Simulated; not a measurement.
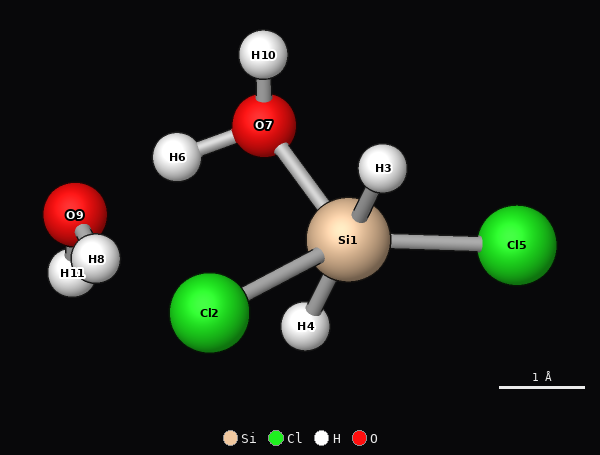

The structure as given in the input (ball-and-stick view, seen at a tilt; atoms are numbered from 1 in the order of the input).

SiH₆Cl₂O₂: molecular dynamics (part 1 of 5)

System: SiH₆Cl₂O₂.
Method: RKS PBE/def2-SVP.

It belongs to a series of runs on one base structure; here: dynamics from the highest image of the converged band. Figures and captions count atoms from 1; the log counts them from 0 in places.

### Input
```yaml
crystal:
  periodic: [false, false, false]
  atoms:
    - { symbol: Si, position_ang: [-0.246552, 1.202528, -0.358639] }
    - { symbol: Cl, position_ang: [-0.191389, -0.349763, -2.097951] }
    - { symbol: H, position_ang: [0.972217, 1.792557, -1.006896] }
    - { symbol: H, position_ang: [-1.525724, 0.515711, 0.026339] }
    - { symbol: Cl, position_ang: [-0.894525, 3.086838, 0.423301] }
    - { symbol: H, position_ang: [0.447771, -0.814573, 0.809561] }
    - { symbol: O, position_ang: [0.702518, 0.246861, 0.94287] }
    - { symbol: H, position_ang: [-0.089149, -1.770481, -0.613037] }
    - { symbol: O, position_ang: [0.033028, -2.052792, 0.351454] }
    - { symbol: H, position_ang: [1.671624, 0.357611, 0.859225] }
    - { symbol: H, position_ang: [-0.879719, -2.214498, 0.66367] }
basis:
  gaussian: { orbitals: def2-SVP }
hamiltonian:
  xc: pbe
md:
  timestep: 0.5
  n_steps: 200
  ensemble: nve
  temperature: 100.0
  initial_velocities: maxwell_boltzmann
  seed: 4253
```

Machine: 2 threads of AMD EPYC (Zen 5), 16 GiB of memory available, shared host.

Command:
```bash
dft run input.yaml --threads 2 --pin off --max-ram 3072MiB --backend cpu --events-out ev --progress --plain --runs-dir out
```

### What the program printed
```
Engine: dft, x86_64-unknown-linux-gnu
Functional definition: PBE
  parameter kappa = 0.804
  parameter beta = 0.06672455060314922
  exchange = pbe_x(kappa = kappa, mu = beta*pi^2/3)
  correlation = pbe_c(beta = beta)
1220 factors; their error is unknown
mean field evaluation 1: about -37078.0826 eV, gradient 6.1e1 eV
mean field evaluation 2: about -37063.8221 eV, gradient 1.1e2 eV
mean field evaluation 4: about -37084.5660 eV, gradient 3.7e0 eV
mean field evaluation 8: about -37084.5963 eV, gradient 1.3e-1 eV
mean field evaluation 16: about -37084.5291 eV, gradient 1.2e-4 eV
mean field -37084.52909237 eV, -1362.8313073479 hartree, gradient 6.4e-5 eV, S^2 0.000000; 0 other end points of the search recorded, 0 dependent functions left out
the calculation of the forces begins
reference -37084.52912427 eV, -1362.8313085204 hartree; 35, 35 occupied and 77, 77 virtual orbitals, 1220 factors
md step     0: t =     0.00 fs  T =   100.0 K  F+E_penalty+E_count = -37084.52909237 eV  E_kin = 0.116334 eV  conserved = -37084.41275837 eV  (28 SCF iters)
these checks for a lower state are left out or cut short: starts, cluster_reference, orbital_swaps, neighbouring_geometries, increment
1220 factors; their error is unknown
mean field -37084.52699842 eV, -1362.8312303967 hartree, gradient 1.2e-5 eV, S^2 0.000000; 0 other end points of the search recorded, 0 dependent functions left out
the calculation of the forces begins
reference -37084.52703032 eV, -1362.8312315689 hartree; 35, 35 occupied and 77, 77 virtual orbitals, 1220 factors
md step     1: t =     0.50 fs  T =    98.2 K  F+E_penalty+E_count = -37084.52699842 eV  E_kin = 0.114279 eV  conserved = -37084.41271922 eV  (30 SCF iters)
[... from here on the SCF iterations and repeated set-up lines of each step are left out, up to the last step ...]
md step     2: t =     1.00 fs  T =    93.5 K  F+E_penalty+E_count = -37084.52137171 eV  E_kin = 0.108745 eV  conserved = -37084.41262712 eV  (30 SCF iters)
md step     3: t =     1.50 fs  T =    86.9 K  F+E_penalty+E_count = -37084.51363125 eV  E_kin = 0.101117 eV  conserved = -37084.41251415 eV  (30 SCF iters)
md step     4: t =     2.00 fs  T =    80.0 K  F+E_penalty+E_count = -37084.50553346 eV  E_kin = 0.093118 eV  conserved = -37084.41241542 eV  (30 SCF iters)
md step     5: t =     2.50 fs  T =    74.2 K  F+E_penalty+E_count = -37084.49862551 eV  E_kin = 0.086269 eV  conserved = -37084.41235667 eV  (30 SCF iters)
md step     6: t =     3.00 fs  T =    70.1 K  F+E_penalty+E_count = -37084.49384179 eV  E_kin = 0.081496 eV  conserved = -37084.41234538 eV  (29 SCF iters)
md step     7: t =     3.50 fs  T =    67.9 K  F+E_penalty+E_count = -37084.49137789 eV  E_kin = 0.079006 eV  conserved = -37084.41237239 eV  (30 SCF iters)
md step     8: t =     4.00 fs  T =    67.4 K  F+E_penalty+E_count = -37084.49082964 eV  E_kin = 0.078411 eV  conserved = -37084.41241893 eV  (30 SCF iters)
md step     9: t =     4.50 fs  T =    67.9 K  F+E_penalty+E_count = -37084.49147756 eV  E_kin = 0.079010 eV  conserved = -37084.41246727 eV  (30 SCF iters)
md step    10: t =     5.00 fs  T =    68.8 K  F+E_penalty+E_count = -37084.49256654 eV  E_kin = 0.080061 eV  conserved = -37084.41250591 eV  (30 SCF iters)
md step    11: t =     5.50 fs  T =    69.6 K  F+E_penalty+E_count = -37084.49349273 eV  E_kin = 0.080963 eV  conserved = -37084.41252986 eV  (30 SCF iters)
md step    12: t =     6.00 fs  T =    69.9 K  F+E_penalty+E_count = -37084.49388344 eV  E_kin = 0.081344 eV  conserved = -37084.41253929 eV  (30 SCF iters)
md step    13: t =     6.50 fs  T =    69.7 K  F+E_penalty+E_count = -37084.49359299 eV  E_kin = 0.081055 eV  conserved = -37084.41253785 eV  (30 SCF iters)
md step    14: t =     7.00 fs  T =    68.9 K  F+E_penalty+E_count = -37084.49264173 eV  E_kin = 0.080110 eV  conserved = -37084.41253157 eV  (30 SCF iters)
md step    15: t =     7.50 fs  T =    67.6 K  F+E_penalty+E_count = -37084.49111829 eV  E_kin = 0.078592 eV  conserved = -37084.41252647 eV  (30 SCF iters)
md step    16: t =     8.00 fs  T =    65.8 K  F+E_penalty+E_count = -37084.48908150 eV  E_kin = 0.076553 eV  conserved = -37084.41252864 eV  (30 SCF iters)
md step    17: t =     8.50 fs  T =    63.6 K  F+E_penalty+E_count = -37084.48649838 eV  E_kin = 0.073965 eV  conserved = -37084.41253386 eV  (30 SCF iters)
md step    18: t =     9.00 fs  T =    60.8 K  F+E_penalty+E_count = -37084.48329042 eV  E_kin = 0.070756 eV  conserved = -37084.41253409 eV  (29 SCF iters)
md step    19: t =     9.50 fs  T =    57.5 K  F+E_penalty+E_count = -37084.47946281 eV  E_kin = 0.066943 eV  conserved = -37084.41251941 eV  (30 SCF iters)
md step    20: t =    10.00 fs  T =    54.0 K  F+E_penalty+E_count = -37084.47525085 eV  E_kin = 0.062764 eV  conserved = -37084.41248667 eV  (30 SCF iters)
md step    21: t =    10.50 fs  T =    50.5 K  F+E_penalty+E_count = -37084.47115985 eV  E_kin = 0.058715 eV  conserved = -37084.41244440 eV  (30 SCF iters)
md step    22: t =    11.00 fs  T =    47.6 K  F+E_penalty+E_count = -37084.46783103 eV  E_kin = 0.055422 eV  conserved = -37084.41240950 eV  (30 SCF iters)
md step    23: t =    11.50 fs  T =    45.9 K  F+E_penalty+E_count = -37084.46578645 eV  E_kin = 0.053390 eV  conserved = -37084.41239682 eV  (30 SCF iters)
md step    24: t =    12.00 fs  T =    45.4 K  F+E_penalty+E_count = -37084.46520544 eV  E_kin = 0.052795 eV  conserved = -37084.41241028 eV  (30 SCF iters)
md step    25: t =    12.50 fs  T =    45.9 K  F+E_penalty+E_count = -37084.46586922 eV  E_kin = 0.053428 eV  conserved = -37084.41244091 eV  (30 SCF iters)
md step    26: t =    13.00 fs  T =    47.1 K  F+E_penalty+E_count = -37084.46729727 eV  E_kin = 0.054824 eV  conserved = -37084.41247349 eV  (30 SCF iters)
md step    27: t =    13.50 fs  T =    48.5 K  F+E_penalty+E_count = -37084.46897572 eV  E_kin = 0.056479 eV  conserved = -37084.41249652 eV  (30 SCF iters)
md step    28: t =    14.00 fs  T =    49.9 K  F+E_penalty+E_count = -37084.47053685 eV  E_kin = 0.058030 eV  conserved = -37084.41250688 eV  (30 SCF iters)
md step    29: t =    14.50 fs  T =    51.0 K  F+E_penalty+E_count = -37084.47180898 eV  E_kin = 0.059300 eV  conserved = -37084.41250909 eV  (30 SCF iters)
md step    30: t =    15.00 fs  T =    51.8 K  F+E_penalty+E_count = -37084.47274409 eV  E_kin = 0.060232 eV  conserved = -37084.41251239 eV  (30 SCF iters)
md step    31: t =    15.50 fs  T =    52.2 K  F+E_penalty+E_count = -37084.47328517 eV  E_kin = 0.060763 eV  conserved = -37084.41252220 eV  (30 SCF iters)
md step    32: t =    16.00 fs  T =    52.2 K  F+E_penalty+E_count = -37084.47326905 eV  E_kin = 0.060727 eV  conserved = -37084.41254179 eV  (30 SCF iters)
md step    33: t =    16.50 fs  T =    51.4 K  F+E_penalty+E_count = -37084.47240362 eV  E_kin = 0.059841 eV  conserved = -37084.41256306 eV  (30 SCF iters)
md step    34: t =    17.00 fs  T =    49.7 K  F+E_penalty+E_count = -37084.47036951 eV  E_kin = 0.057794 eV  conserved = -37084.41257513 eV  (30 SCF iters)
md step    35: t =    17.50 fs  T =    46.8 K  F+E_penalty+E_count = -37084.46699888 eV  E_kin = 0.054434 eV  conserved = -37084.41256482 eV  (30 SCF iters)
md step    36: t =    18.00 fs  T =    42.9 K  F+E_penalty+E_count = -37084.46248044 eV  E_kin = 0.049957 eV  conserved = -37084.41252366 eV  (30 SCF iters)
md step    37: t =    18.50 fs  T =    38.7 K  F+E_penalty+E_count = -37084.45748498 eV  E_kin = 0.045030 eV  conserved = -37084.41245460 eV  (29 SCF iters)
md step    38: t =    19.00 fs  T =    35.0 K  F+E_penalty+E_count = -37084.45310913 eV  E_kin = 0.040733 eV  conserved = -37084.41237582 eV  (29 SCF iters)
md step    39: t =    19.50 fs  T =    32.9 K  F+E_penalty+E_count = -37084.45058796 eV  E_kin = 0.038272 eV  conserved = -37084.41231633 eV  (29 SCF iters)
md step    40: t =    20.00 fs  T =    33.1 K  F+E_penalty+E_count = -37084.45084391 eV  E_kin = 0.038540 eV  conserved = -37084.41230422 eV  (23 SCF iters)
md step    41: t =    20.50 fs  T =    35.9 K  F+E_penalty+E_count = -37084.45405796 eV  E_kin = 0.041707 eV  conserved = -37084.41235133 eV  (23 SCF iters)
md step    42: t =    21.00 fs  T =    40.4 K  F+E_penalty+E_count = -37084.45948881 eV  E_kin = 0.047043 eV  conserved = -37084.41244562 eV  (30 SCF iters)
md step    43: t =    21.50 fs  T =    45.6 K  F+E_penalty+E_count = -37084.46565996 eV  E_kin = 0.053104 eV  conserved = -37084.41255551 eV  (30 SCF iters)
md step    44: t =    22.00 fs  T =    50.0 K  F+E_penalty+E_count = -37084.47084540 eV  E_kin = 0.058201 eV  conserved = -37084.41264470 eV  (30 SCF iters)
md step    45: t =    22.50 fs  T =    52.4 K  F+E_penalty+E_count = -37084.47363179 eV  E_kin = 0.060944 eV  conserved = -37084.41268759 eV  (29 SCF iters)
md step    46: t =    23.00 fs  T =    52.1 K  F+E_penalty+E_count = -37084.47332058 eV  E_kin = 0.060644 eV  conserved = -37084.41267631 eV  (30 SCF iters)
md step    47: t =    23.50 fs  T =    49.4 K  F+E_penalty+E_count = -37084.47005073 eV  E_kin = 0.057427 eV  conserved = -37084.41262361 eV  (29 SCF iters)
md step    48: t =    24.00 fs  T =    44.8 K  F+E_penalty+E_count = -37084.46463920 eV  E_kin = 0.052092 eV  conserved = -37084.41254731 eV  (30 SCF iters)
md step    49: t =    24.50 fs  T =    39.4 K  F+E_penalty+E_count = -37084.45827625 eV  E_kin = 0.045806 eV  conserved = -37084.41247000 eV  (30 SCF iters)
md step    50: t =    25.00 fs  T =    34.2 K  F+E_penalty+E_count = -37084.45217697 eV  E_kin = 0.039768 eV  conserved = -37084.41240875 eV  (29 SCF iters)
md step    51: t =    25.50 fs  T =    30.0 K  F+E_penalty+E_count = -37084.44730963 eV  E_kin = 0.034937 eV  conserved = -37084.41237262 eV  (30 SCF iters)
md step    52: t =    26.00 fs  T =    27.4 K  F+E_penalty+E_count = -37084.44425195 eV  E_kin = 0.031890 eV  conserved = -37084.41236154 eV  (31 SCF iters)
md step    53: t =    26.50 fs  T =    26.5 K  F+E_penalty+E_count = -37084.44318924 eV  E_kin = 0.030821 eV  conserved = -37084.41236848 eV  (31 SCF iters)
md step    54: t =    27.00 fs  T =    27.2 K  F+E_penalty+E_count = -37084.44402098 eV  E_kin = 0.031637 eV  conserved = -37084.41238441 eV  (30 SCF iters)
md step    55: t =    27.50 fs  T =    29.3 K  F+E_penalty+E_count = -37084.44650382 eV  E_kin = 0.034101 eV  conserved = -37084.41240284 eV  (30 SCF iters)
md step    56: t =    28.00 fs  T =    32.6 K  F+E_penalty+E_count = -37084.45034905 eV  E_kin = 0.037925 eV  conserved = -37084.41242402 eV  (30 SCF iters)
md step    57: t =    28.50 fs  T =    36.8 K  F+E_penalty+E_count = -37084.45521716 eV  E_kin = 0.042763 eV  conserved = -37084.41245416 eV  (30 SCF iters)
md step    58: t =    29.00 fs  T =    41.4 K  F+E_penalty+E_count = -37084.46062796 eV  E_kin = 0.048129 eV  conserved = -37084.41249852 eV  (29 SCF iters)
md step    59: t =    29.50 fs  T =    45.8 K  F+E_penalty+E_count = -37084.46588711 eV  E_kin = 0.053334 eV  conserved = -37084.41255359 eV  (30 SCF iters)
md step    60: t =    30.00 fs  T =    49.5 K  F+E_penalty+E_count = -37084.47014561 eV  E_kin = 0.057541 eV  conserved = -37084.41260452 eV  (30 SCF iters)
md step    61: t =    30.50 fs  T =    51.6 K  F+E_penalty+E_count = -37084.47262641 eV  E_kin = 0.059995 eV  conserved = -37084.41263091 eV  (29 SCF iters)
md step    62: t =    31.00 fs  T =    51.8 K  F+E_penalty+E_count = -37084.47292683 eV  E_kin = 0.060306 eV  conserved = -37084.41262084 eV  (30 SCF iters)
md step    63: t =    31.50 fs  T =    50.4 K  F+E_penalty+E_count = -37084.47121742 eV  E_kin = 0.058642 eV  conserved = -37084.41257534 eV  (30 SCF iters)
md step    64: t =    32.00 fs  T =    47.9 K  F+E_penalty+E_count = -37084.46822484 eV  E_kin = 0.055716 eV  conserved = -37084.41250867 eV  (30 SCF iters)
md step    65: t =    32.50 fs  T =    45.2 K  F+E_penalty+E_count = -37084.46499971 eV  E_kin = 0.052556 eV  conserved = -37084.41244334 eV  (30 SCF iters)
md step    66: t =    33.00 fs  T =    43.1 K  F+E_penalty+E_count = -37084.46257589 eV  E_kin = 0.050178 eV  conserved = -37084.41239812 eV  (30 SCF iters)
md step    67: t =    33.50 fs  T =    42.4 K  F+E_penalty+E_count = -37084.46167342 eV  E_kin = 0.049290 eV  conserved = -37084.41238293 eV  (30 SCF iters)
md step    68: t =    34.00 fs  T =    43.1 K  F+E_penalty+E_count = -37084.46253544 eV  E_kin = 0.050138 eV  conserved = -37084.41239766 eV  (30 SCF iters)
md step    69: t =    34.50 fs  T =    45.1 K  F+E_penalty+E_count = -37084.46492410 eV  E_kin = 0.052490 eV  conserved = -37084.41243443 eV  (30 SCF iters)
md step    70: t =    35.00 fs  T =    47.9 K  F+E_penalty+E_count = -37084.46824676 eV  E_kin = 0.055767 eV  conserved = -37084.41248002 eV  (30 SCF iters)
md step    71: t =    35.50 fs  T =    50.9 K  F+E_penalty+E_count = -37084.47176726 eV  E_kin = 0.059248 eV  conserved = -37084.41251965 eV  (29 SCF iters)
md step    72: t =    36.00 fs  T =    53.6 K  F+E_penalty+E_count = -37084.47484307 eV  E_kin = 0.062302 eV  conserved = -37084.41254104 eV  (30 SCF iters)
md step    73: t =    36.50 fs  T =    55.5 K  F+E_penalty+E_count = -37084.47711903 eV  E_kin = 0.064580 eV  conserved = -37084.41253935 eV  (30 SCF iters)
md step    74: t =    37.00 fs  T =    56.8 K  F+E_penalty+E_count = -37084.47860152 eV  E_kin = 0.066081 eV  conserved = -37084.41252028 eV  (30 SCF iters)
md step    75: t =    37.50 fs  T =    57.7 K  F+E_penalty+E_count = -37084.47956805 eV  E_kin = 0.067070 eV  conserved = -37084.41249838 eV  (30 SCF iters)
md step    76: t =    38.00 fs  T =    58.3 K  F+E_penalty+E_count = -37084.48034194 eV  E_kin = 0.067853 eV  conserved = -37084.41248870 eV  (30 SCF iters)
md step    77: t =    38.50 fs  T =    58.9 K  F+E_penalty+E_count = -37084.48105369 eV  E_kin = 0.068553 eV  conserved = -37084.41250039 eV  (30 SCF iters)
md step    78: t =    39.00 fs  T =    59.3 K  F+E_penalty+E_count = -37084.48152228 eV  E_kin = 0.068995 eV  conserved = -37084.41252756 eV  (29 SCF iters)
md step    79: t =    39.50 fs  T =    59.1 K  F+E_penalty+E_count = -37084.48134345 eV  E_kin = 0.068790 eV  conserved = -37084.41255298 eV  (30 SCF iters)
md step    80: t =    40.00 fs  T =    58.1 K  F+E_penalty+E_count = -37084.48013302 eV  E_kin = 0.067572 eV  conserved = -37084.41256104 eV  (30 SCF iters)
md step    81: t =    40.50 fs  T =    56.1 K  F+E_penalty+E_count = -37084.47777463 eV  E_kin = 0.065231 eV  conserved = -37084.41254373 eV  (30 SCF iters)
md step    82: t =    41.00 fs  T =    53.3 K  F+E_penalty+E_count = -37084.47454791 eV  E_kin = 0.062044 eV  conserved = -37084.41250399 eV  (30 SCF iters)
md step    83: t =    41.50 fs  T =    50.4 K  F+E_penalty+E_count = -37084.47108216 eV  E_kin = 0.058628 eV  conserved = -37084.41245367 eV  (30 SCF iters)
md step    84: t =    42.00 fs  T =    47.9 K  F+E_penalty+E_count = -37084.46817156 eV  E_kin = 0.055763 eV  conserved = -37084.41240842 eV  (29 SCF iters)
md step    85: t =    42.50 fs  T =    46.5 K  F+E_penalty+E_count = -37084.46653271 eV  E_kin = 0.054151 eV  conserved = -37084.41238153 eV  (30 SCF iters)
md step    86: t =    43.00 fs  T =    46.6 K  F+E_penalty+E_count = -37084.46658910 eV  E_kin = 0.054207 eV  conserved = -37084.41238167 eV  (30 SCF iters)
md step    87: t =    43.50 fs  T =    48.1 K  F+E_penalty+E_count = -37084.46833518 eV  E_kin = 0.055925 eV  conserved = -37084.41241001 eV  (29 SCF iters)
md step    88: t =    44.00 fs  T =    50.6 K  F+E_penalty+E_count = -37084.47131721 eV  E_kin = 0.058857 eV  conserved = -37084.41246014 eV  (30 SCF iters)
md step    89: t =    44.50 fs  T =    53.5 K  F+E_penalty+E_count = -37084.47473949 eV  E_kin = 0.062221 eV  conserved = -37084.41251876 eV  (30 SCF iters)
md step    90: t =    45.00 fs  T =    56.0 K  F+E_penalty+E_count = -37084.47767941 eV  E_kin = 0.065111 eV  conserved = -37084.41256864 eV  (30 SCF iters)
md step    91: t =    45.50 fs  T =    57.4 K  F+E_penalty+E_count = -37084.47935272 eV  E_kin = 0.066757 eV  conserved = -37084.41259581 eV  (30 SCF iters)
md step    92: t =    46.00 fs  T =    57.4 K  F+E_penalty+E_count = -37084.47932845 eV  E_kin = 0.066734 eV  conserved = -37084.41259470 eV  (30 SCF iters)
md step    93: t =    46.50 fs  T =    55.9 K  F+E_penalty+E_count = -37084.47760621 eV  E_kin = 0.065033 eV  conserved = -37084.41257363 eV  (30 SCF iters)
md step    94: t =    47.00 fs  T =    53.3 K  F+E_penalty+E_count = -37084.47451326 eV  E_kin = 0.061970 eV  conserved = -37084.41254336 eV  (30 SCF iters)
md step    95: t =    47.50 fs  T =    49.9 K  F+E_penalty+E_count = -37084.47051611 eV  E_kin = 0.058001 eV  conserved = -37084.41251550 eV  (30 SCF iters)
md step    96: t =    48.00 fs  T =    46.0 K  F+E_penalty+E_count = -37084.46605213 eV  E_kin = 0.053560 eV  conserved = -37084.41249244 eV  (30 SCF iters)
md step    97: t =    48.50 fs  T =    42.1 K  F+E_penalty+E_count = -37084.46149151 eV  E_kin = 0.049023 eV  conserved = -37084.41246890 eV  (30 SCF iters)
md step    98: t =    49.00 fs  T =    38.5 K  F+E_penalty+E_count = -37084.45721332 eV  E_kin = 0.044775 eV  conserved = -37084.41243851 eV  (29 SCF iters)
md step    99: t =    49.50 fs  T =    35.5 K  F+E_penalty+E_count = -37084.45369817 eV  E_kin = 0.041297 eV  conserved = -37084.41240110 eV  (30 SCF iters)
md step   100: t =    50.00 fs  T =    33.7 K  F+E_penalty+E_count = -37084.45153117 eV  E_kin = 0.039167 eV  conserved = -37084.41236458 eV  (31 SCF iters)
md step   101: t =    50.50 fs  T =    33.5 K  F+E_penalty+E_count = -37084.45128024 eV  E_kin = 0.038938 eV  conserved = -37084.41234195 eV  (31 SCF iters)
md step   102: t =    51.00 fs  T =    35.2 K  F+E_penalty+E_count = -37084.45329438 eV  E_kin = 0.040949 eV  conserved = -37084.41234552 eV  (31 SCF iters)
md step   103: t =    51.50 fs  T =    38.8 K  F+E_penalty+E_count = -37084.45751104 eV  E_kin = 0.045129 eV  conserved = -37084.41238167 eV  (31 SCF iters)
md step   104: t =    52.00 fs  T =    43.8 K  F+E_penalty+E_count = -37084.46335582 eV  E_kin = 0.050908 eV  conserved = -37084.41244777 eV  (30 SCF iters)
md step   105: t =    52.50 fs  T =    49.2 K  F+E_penalty+E_count = -37084.46978434 eV  E_kin = 0.057252 eV  conserved = -37084.41253189 eV  (30 SCF iters)
md step   106: t =    53.00 fs  T =    54.0 K  F+E_penalty+E_count = -37084.47547204 eV  E_kin = 0.062858 eV  conserved = -37084.41261405 eV  (30 SCF iters)
md step   107: t =    53.50 fs  T =    57.1 K  F+E_penalty+E_count = -37084.47912392 eV  E_kin = 0.066451 eV  conserved = -37084.41267340 eV  (30 SCF iters)
md step   108: t =    54.00 fs  T =    57.7 K  F+E_penalty+E_count = -37084.47982273 eV  E_kin = 0.067133 eV  conserved = -37084.41269014 eV  (30 SCF iters)
md step   109: t =    54.50 fs  T =    55.6 K  F+E_penalty+E_count = -37084.47732953 eV  E_kin = 0.064673 eV  conserved = -37084.41265627 eV  (30 SCF iters)
md step   110: t =    55.00 fs  T =    51.3 K  F+E_penalty+E_count = -37084.47220960 eV  E_kin = 0.059632 eV  conserved = -37084.41257743 eV  (29 SCF iters)
md step   111: t =    55.50 fs  T =    45.8 K  F+E_penalty+E_count = -37084.46571871 eV  E_kin = 0.053242 eV  conserved = -37084.41247682 eV  (30 SCF iters)
```

Timing: the PBE/def2-SVP dynamics run behind this (11 atoms in its input) needed 2.6 min of wall time on 2 threads of AMD EPYC 9R45 (Zen 5). The machine was shared, and the program was a development build.
